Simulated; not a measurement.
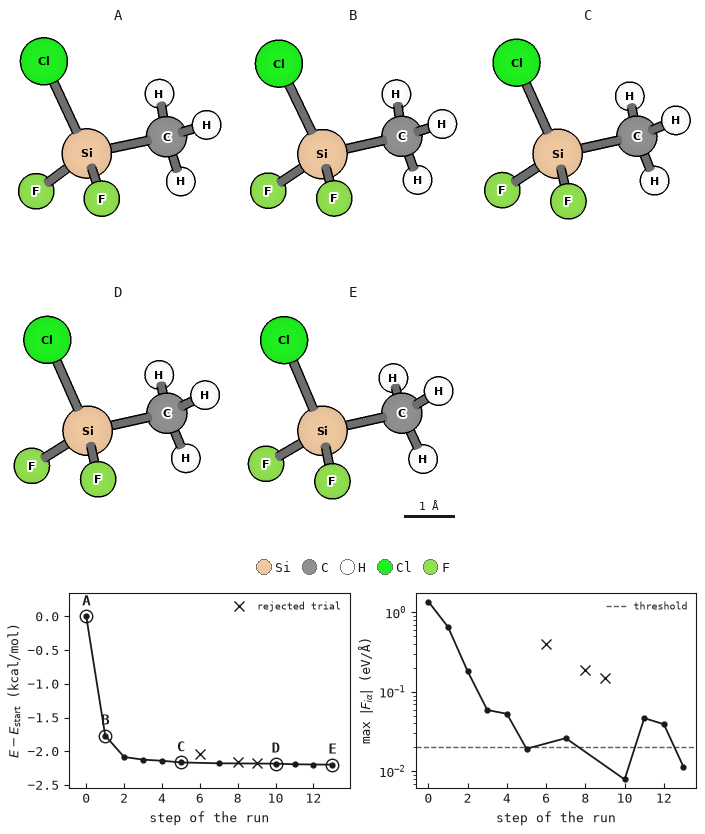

Frames of a relaxation of CH3ClF2Si, marked on the history of the run. Style: ball-and-stick. Shown from a free direction.

The run prepares the start of a later molecular dynamics calculation, from a guessed geometry.

Theory: RKS PBE0-D4/STO-3G.

Input file:
```yaml
crystal:
  periodic: [false, false, false]
  atoms:
    - { symbol: Si, position_ang: [0.0, 0.0, 0.0] }
    - { symbol: C, position_ang: [0.0, 0.0, 1.87] }
    - { symbol: H, position_ang: [-0.9996, -0.3092, 2.2405] }
    - { symbol: H, position_ang: [0.7676, -0.7111, 2.2405] }
    - { symbol: H, position_ang: [0.232, 1.0203, 2.2405] }
    - { symbol: Cl, position_ang: [2.0086, 0.0, -0.7093] }
    - { symbol: F, position_ang: [-0.7489, 1.2974, -0.5295] }
    - { symbol: F, position_ang: [-0.7489, -1.2974, -0.5295] }
basis:
  gaussian: { orbitals: STO-3G }
hamiltonian:
  xc: pbe0
  dispersion: d4
relax:
  f_tol: 0.02
  max_steps: 40
```

Run as
```bash
dft run input.yaml --threads 1 --pin off --max-ram 2048MiB --backend cpu --events-out ev --progress --plain --runs-dir out
```

> Describe the path.

After 10 accepted moves (13 points after the start) the energy has fallen by 2.20 kcal/mol. Largest force component: 1.4 eV/Å at the start, 0.011 eV/Å at the end. The line search rejected the trial steps at points 6, 8, 9 of the run, counted from 0. The forces were under the threshold at step 5 (counted from 0), but the run went on from there. H5 moves most after the best rigid fit: 0.23 Å. Largest moves by element: H 0.23 Å, Cl 0.15 Å, F 0.15 Å, Si 0.02 Å, C 0.01 Å. Near-neighbour distances that change, for instance: Si1–F7 1.589 → 1.621 Å, Si1–Cl6 2.130 → 2.112 Å, C2–H3 1.110 → 1.095 Å, Si1–C2 1.870 → 1.861 Å. Bond angles that change, for instance: C2–Si1–F7 109.5° → 112.8°, F7–Si1–F8 109.5° → 106.7°. Cost: 25 s on 1 thread of Arm Neoverse V2, on a shared host, peak memory 0.14 GiB. From step 0 to 1: F8 moves most (0.07 Å), energy −1.77 kcal/mol. From step 1 to 5: H5 moves most (0.08 Å), energy −0.40 kcal/mol. From step 5 to 10: H atoms move most (0.05 Å), energy −0.02 kcal/mol. From step 10 to 13: H atoms move most (0.09 Å), energy −0.01 kcal/mol.

| step | E − E(0), kcal/mol | largest force component, eV/Å | note |
| --- | --- | --- | --- |
| 0 | 0.00 | 1.3690 |  |
| 1 | -1.77 | 0.6566 |  |
| 2 | -2.08 | 0.1815 |  |
| 3 | -2.12 | 0.0592 |  |
| 4 | -2.14 | 0.0530 |  |
| 5 | -2.17 | 0.0192 |  |
| 6 | -2.03 | 0.4054 | rejected |
| 7 | -2.18 | 0.0261 |  |
| 8 | -2.16 | 0.1884 | rejected |
| 9 | -2.18 | 0.1483 | rejected |
| 10 | -2.18 | 0.0079 |  |
| 11 | -2.19 | 0.0468 |  |
| 12 | -2.20 | 0.0391 |  |
| 13 | -2.20 | 0.0114 |  |

Limits of the set-up: STO-3G is a minimal basis, so the numbers are rough.
